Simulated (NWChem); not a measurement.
Energy and gradient calculation, with input and output: C$_{2}$H$_{3}$Cl$_{2}$Si

- system: C$_{2}$H$_{3}$Cl$_{2}$Si, multiplicity 2
- method: M06-2X/def2-SVP, UKS (NWChem 7.3.0)

The geometry comes from this level: PBE0-D4/def2-TZVP.

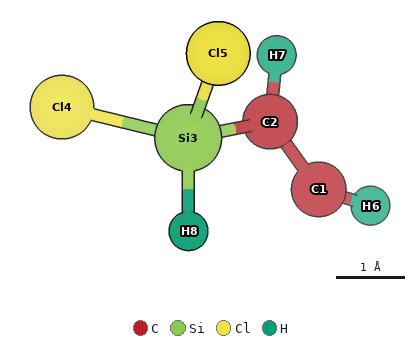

Fig. 1: The structure (ball-and-stick view, seen at a tilt; atoms are numbered from 1 in the order of the input). Bond lengths as drawn: Cl–Si 2.05 Å, C–C 1.30 Å, C–H 1.08 to 1.10 Å, C–Si 1.85 Å and H–Si 1.47 Å.

The input:
```
start test
title "C2H3Cl2Si"
memory stack 880 mb heap 220 mb global 1100 mb
charge 0

geometry units angstroms noautosym nocenter noautoz
   C       -0.467200       1.549800       0.659300
   C       -0.193600       0.279100       0.737900
   Si       0.301600      -0.635800      -0.791100
   Cl      -1.013100      -2.166600      -1.130900
   Cl       2.164100      -1.443500      -0.534600
   H       -0.772500       2.376400       1.285600
   H       -0.249600      -0.262100       1.689000
   H        0.322500       0.245600      -1.971100
end

basis spherical bse
   * library def2-SVP
end

dft
   xc m06-2x
   mult 2
   grid fine
   convergence energy 1e-08
   iterations 100
   mulliken
   print low
end

task dft gradient
```

Run as:
```bash
nwchem test.nw > test.out
```

Log:
```
Northwest Computational Chemistry Package (NWChem) 7.3.0
             --------------------------------------------------------

           Job information
           ---------------

    nwchem branch   = 7.3.0
    use scalapack   = T
    input           = test.nw
    prefix          = test.
    data base       = ./test.db
    status          = startup
    nproc           =        1

           Memory information
           ------------------

    heap     =     28835840 doubles =      220.0 Mbytes
    stack    =    115343357 doubles =      880.0 Mbytes
    global   =    144179200 doubles =     1100.0 Mbytes (distinct from heap & stack)
    total    =    288358397 doubles =     2200.0 Mbytes
    verify   = yes
    hardfail = no

           Directory information
           ---------------------

  0 permanent = .
  0 scratch   = .

                                NWChem Input Module
                                -------------------

                                     C2H3Cl2Si
                                     ---------

 Scaling coordinates for geometry "geometry" by  1.889725989
 (inverse scale =  0.529177249)

                             Geometry "geometry" -> ""
                             -------------------------

 Output coordinates in angstroms (scale by  1.889725989 to convert to a.u.)

  No.       Tag          Charge          X              Y              Z
 ---- ---------------- ---------- -------------- -------------- --------------
    1 C                    6.0000    -0.46720000     1.54980000     0.65930000
    2 C                    6.0000    -0.19360000     0.27910000     0.73790000
    3 Si                  14.0000     0.30160000    -0.63580000    -0.79110000
    4 Cl                  17.0000    -1.01310000    -2.16660000    -1.13090000
    5 Cl                  17.0000     2.16410000    -1.44350000    -0.53460000
    6 H                    1.0000    -0.77250000     2.37640000     1.28560000
    7 H                    1.0000    -0.24960000    -0.26210000     1.68900000
    8 H                    1.0000     0.32250000     0.24560000    -1.97110000

      Atomic Mass
      -----------

      C                 12.000000
      Si                27.976930
      Cl                34.968850
      H                  1.007825

 Effective nuclear repulsion energy (a.u.)     320.2080934835

            Nuclear Dipole moment (a.u.)
            ----------------------------
        X                 Y               Z
 ---------------- ---------------- ----------------
    36.1410095316  -107.6002418993   -56.6959370546

            XYZ format geometry
            -------------------
     8
 geometry
 C                    -0.46720000     1.54980000     0.65930000
 C                    -0.19360000     0.27910000     0.73790000
 Si                    0.30160000    -0.63580000    -0.79110000
 Cl                   -1.01310000    -2.16660000    -1.13090000
 Cl                    2.16410000    -1.44350000    -0.53460000
 H                    -0.77250000     2.37640000     1.28560000
 H                    -0.24960000    -0.26210000     1.68900000
 H                     0.32250000     0.24560000    -1.97110000

 ==============================================================================
                                internuclear distances
 ------------------------------------------------------------------------------
       center one      |      center two      | atomic units |  angstroms
 ------------------------------------------------------------------------------
    2 C                |   1 C                |     2.46079  |     1.30220
    3 Si               |   2 C                |     3.49477  |     1.84935
    4 Cl               |   3 Si               |     3.86690  |     2.04628
    5 Cl               |   3 Si               |     3.86682  |     2.04624
    6 H                |   1 C                |     2.04294  |     1.08108
    7 H                |   2 C                |     2.07063  |     1.09573
    8 H                |   3 Si               |     2.78355  |     1.47299
 ------------------------------------------------------------------------------
                         number of included internuclear distances:          7
 ==============================================================================

 ==============================================================================
                                 internuclear angles
 ------------------------------------------------------------------------------
        center 1       |       center 2       |       center 3       |  degrees
 ------------------------------------------------------------------------------
    2 C                |   1 C                |   6 H                |   140.40
    1 C                |   2 C                |   3 Si               |   119.28
    1 C                |   2 C                |   7 H                |   121.58
    3 Si               |   2 C                |   7 H                |   119.14
    2 C                |   3 Si               |   4 Cl               |   109.59
    2 C                |   3 Si               |   5 Cl               |   109.59
    2 C                |   3 Si               |   8 H                |   111.72
    4 Cl               |   3 Si               |   5 Cl               |   108.08
    4 Cl               |   3 Si               |   8 H                |   108.89
    5 Cl               |   3 Si               |   8 H                |   108.89
 ------------------------------------------------------------------------------
                            number of included internuclear angles:         10
 ==============================================================================

 Summary of "ao basis" -> "" (spherical)
 ------------------------------------------------------------------------------
       Tag                 Description            Shells   Functions and Types
 ---------------- ------------------------------  ------  ---------------------
 *                          def2-SVP                  on all atoms

                                 NWChem DFT Module
                                 -----------------

                                     C2H3Cl2Si

                      Basis "ao basis" -> "ao basis" (spherical)
                      -----
  [basis functions not shown]

 Summary of "ao basis" -> "ao basis" (spherical)
 ------------------------------------------------------------------------------
       Tag                 Description            Shells   Functions and Types
 ---------------- ------------------------------  ------  ---------------------
 C                          def2-SVP                 6       14   3s2p1d
 Si                         def2-SVP                 8       18   4s3p1d
 Cl                         def2-SVP                 8       18   4s3p1d
 H                          def2-SVP                 3        5   2s1p

  Caching 1-el integrals
   Time after variat. SCF:      0.2

     ---------------------------------------------
      Total Density - Mulliken Population Analysis
     ---------------------------------------------

    Atom       Charge   Shell Charges
 -----------   ------   -------------------------------------------------------
    1 C    6     6.07   1.99  1.00  0.41  1.74  0.90  0.03
    2 C    6     6.44   1.99  0.99  0.29  2.04  1.10  0.03
    3 Si  14    12.88   2.00  1.99  0.95  0.11  5.93  0.91  0.73  0.25
    4 Cl  17    17.40   2.00  1.99  1.22  0.72  5.94  2.16  3.35  0.01
    5 Cl  17    17.40   2.00  1.99  1.22  0.72  5.94  2.16  3.35  0.01
    6 H    1     0.87   0.64  0.21  0.03
    7 H    1     0.85   0.63  0.19  0.03
    8 H    1     1.09   0.71  0.37  0.01

     --------------------------------------------
      Spin Density - Mulliken Population Analysis
     --------------------------------------------

    Atom       Charge   Shell Charges
 -----------   ------   -------------------------------------------------------
    1 C    6     0.73   0.00  0.03  0.05  0.37  0.28  0.00
    2 C    6     0.04   0.00  0.01 -0.01  0.03  0.00  0.01
    3 Si  14     0.05   0.00  0.00  0.03 -0.00  0.00  0.02  0.00  0.00
    4 Cl  17     0.01   0.00  0.00  0.00 -0.00  0.00  0.00  0.00  0.00
    5 Cl  17     0.01   0.00  0.00  0.00 -0.00  0.00  0.00  0.00  0.00
    6 H    1     0.05   0.03  0.01  0.00
    7 H    1     0.10   0.07  0.04 -0.00
    8 H    1     0.01   0.00  0.00  0.00
   Time prior to 1st pass:      0.2

           Memory utilization after 1st SCF pass:
           Heap Space remaining (MW):        0.00                 460
          Stack Space remaining (MW):      115.34           115342276

   convergence    iter        energy       DeltaE   RMS-Dens  Diis-err    time
 ---------------- ----- ----------------- --------- --------- ---------  ------
 d= 0,ls=0.0,diis     1  -1287.3313300822 -1.61D+03  5.00D-03  9.82D-02     2.0
                                                     4.63D-03  9.18D-02
 d= 0,ls=0.0,diis     2  -1287.3670940650 -3.58D-02  2.36D-03  4.19D-02     3.7
                                                     2.29D-03  4.32D-02
 d= 0,ls=0.0,diis     3  -1287.3918871297 -2.48D-02  5.79D-04  2.30D-03     5.7
                                                     5.61D-04  2.94D-03
 d= 0,ls=0.0,diis     4  -1287.3938921359 -2.01D-03  2.69D-04  5.34D-04     7.6
                                                     1.47D-04  2.26D-04
 d= 0,ls=0.0,diis     5  -1287.3942254529 -3.33D-04  1.06D-04  4.55D-05     9.6
                                                     1.77D-04  2.31D-04
  Resetting Diis
 d= 0,ls=0.0,diis     6  -1287.3944237282 -1.98D-04  9.81D-05  2.02D-05    11.5
                                                     8.08D-05  1.01D-05
 d= 0,ls=0.0,diis     7  -1287.3944678185 -4.41D-05  2.35D-05  1.56D-06    13.3
                                                     2.88D-05  3.24D-06
 d= 0,ls=0.0,diis     8  -1287.3944738363 -6.02D-06  1.69D-05  1.96D-06    15.3
                                                     9.27D-06  5.08D-07
 d= 0,ls=0.0,diis     9  -1287.3944759809 -2.14D-06  1.86D-05  1.80D-07    17.1
                                                     2.37D-05  1.00D-06
 d= 0,ls=0.0,diis    10  -1287.3944782015 -2.22D-06  1.13D-05  3.01D-07    19.1
                                                     8.72D-06  7.77D-08
 d= 0,ls=0.0,diis    11  -1287.3944785581 -3.57D-07  1.61D-06  3.90D-09    21.0
                                                     1.38D-06  6.47D-09
 d= 0,ls=0.0,diis    12  -1287.3944785648 -6.69D-09  5.47D-07  1.44D-09    23.0
                                                     3.91D-07  9.70D-10

         Total DFT energy =    -1287.394478564803
      One electron energy =    -2413.276623300608
           Coulomb energy =      895.025423204822
    Exchange-Corr. energy =      -89.351371952524
 Nuclear repulsion energy =      320.208093483507

 Numeric. integr. density =       62.999999768491

     Total iterative time =     22.8s

     ---------------------------------------------
      Total Density - Mulliken Population Analysis
     ---------------------------------------------

    Atom       Charge   Shell Charges
 -----------   ------   -------------------------------------------------------
    1 C    6     6.05   1.99  0.92  0.39  1.90  0.83  0.03
    2 C    6     6.28   1.99  0.89  0.30  2.09  0.99  0.02
    3 Si  14    13.29   2.00  1.98  1.05  0.02  5.93  1.21  0.74  0.35
    4 Cl  17    17.25   2.00  1.99  1.23  0.72  5.94  2.15  3.21  0.02
    5 Cl  17    17.25   2.00  1.99  1.23  0.72  5.94  2.15  3.21  0.02
    6 H    1     0.92   0.73  0.16  0.02
    7 H    1     0.90   0.72  0.16  0.02
    8 H    1     1.06   0.74  0.31  0.01

     --------------------------------------------
      Spin Density - Mulliken Population Analysis
     --------------------------------------------

    Atom       Charge   Shell Charges
 -----------   ------   -------------------------------------------------------
    1 C    6     1.07   0.00  0.08  0.10  0.58  0.32 -0.00
    2 C    6    -0.19  -0.00 -0.00 -0.03 -0.08 -0.09  0.01
    3 Si  14     0.04   0.00  0.00  0.02 -0.00  0.00  0.02 -0.00 -0.00
    4 Cl  17     0.00   0.00  0.00  0.00  0.00  0.00  0.00  0.00  0.00
    5 Cl  17     0.00   0.00  0.00  0.00  0.00  0.00  0.00  0.00  0.00
    6 H    1     0.00   0.01 -0.01  0.00
    7 H    1     0.08   0.06  0.02 -0.00
    8 H    1     0.00   0.00  0.00  0.00

     -------------------------------------------
      Total Density - Lowdin Population Analysis
     -------------------------------------------

    Atom       Charge   Shell Charges
 -----------   ------   -------------------------------------------------------
    1 C    6     5.98   1.97  0.66  0.37  1.75  1.17  0.06
    2 C    6     6.26   1.97  0.62  0.35  1.91  1.36  0.07
    3 Si  14    13.65   2.00  1.93  0.67  0.32  5.82  1.24  1.10  0.56
    4 Cl  17    17.05   2.00  1.96  1.03  0.80  5.83  2.26  3.16  0.02
    5 Cl  17    17.05   2.00  1.96  1.03  0.80  5.83  2.26  3.16  0.02
    6 H    1     0.97   0.62  0.27  0.08
    7 H    1     0.95   0.61  0.26  0.07
    8 H    1     1.09   0.65  0.41  0.03

     ------------------------------------------
      Spin Density - Lowdin Population Analysis
     ------------------------------------------

    Atom       Charge   Shell Charges
 -----------   ------   -------------------------------------------------------
    1 C    6     0.95   0.00  0.06  0.04  0.55  0.31 -0.00
    2 C    6    -0.08  -0.00  0.00 -0.00 -0.07 -0.04  0.03
    3 Si  14     0.03   0.00  0.00  0.02 -0.00  0.00  0.02 -0.00 -0.00
    4 Cl  17     0.00   0.00  0.00  0.00 -0.00  0.00  0.00  0.00  0.00
    5 Cl  17     0.00   0.00  0.00  0.00 -0.00  0.00  0.00  0.00  0.00
    6 H    1     0.02   0.01 -0.01  0.02
    7 H    1     0.06   0.05  0.01 -0.00
    8 H    1     0.00   0.00 -0.00  0.00

     --------------------------
     Expectation value of S2:
     --------------------------
      <S2> =      0.7663 (Exact =     0.7500)

                         DFT ENERGY GRADIENTS

    atom               coordinates                        gradient
                 x          y          z           x          y          z
   1 C      -0.882880   2.928697   1.245896    0.000760  -0.008563   0.006288
   2 C      -0.365851   0.527423   1.394429   -0.001984   0.009215  -0.000564
   3 Si      0.569941  -1.201488  -1.494962    0.000560  -0.005327   0.003543
   4 Cl     -1.914481  -4.094280  -2.137091    0.003579   0.004373   0.000551
   5 Cl      4.089556  -2.727819  -1.010248   -0.005042   0.002423  -0.001066
   6 H      -1.459813   4.490745   2.429432    0.001739  -0.004093  -0.004299
   7 H      -0.471676  -0.495297   3.191747    0.000278   0.002333  -0.004305
   8 H       0.609437   0.464117  -3.724839    0.000110  -0.000361  -0.000148

 Task  times  cpu:       28.7s     wall:       28.7s
 Total times  cpu:       28.7s     wall:       28.7s
```

Key numbers:

```json
{"quantity": "outcome", "value": "converged"}
{"quantity": "total energy", "value": "−1287.394479 hartree"}
{"quantity": "largest force", "value": "0.548 eV/Å"}
{"quantity": "⟨S²⟩", "value": "0.766"}
{"quantity": "hardware", "value": "1 thread of AMD EPYC (Zen 5), 16 GiB of memory available, shared host"}
{"quantity": "wall time", "value": "29 s"}
{"quantity": "peak memory", "value": "0.13 GiB"}
```
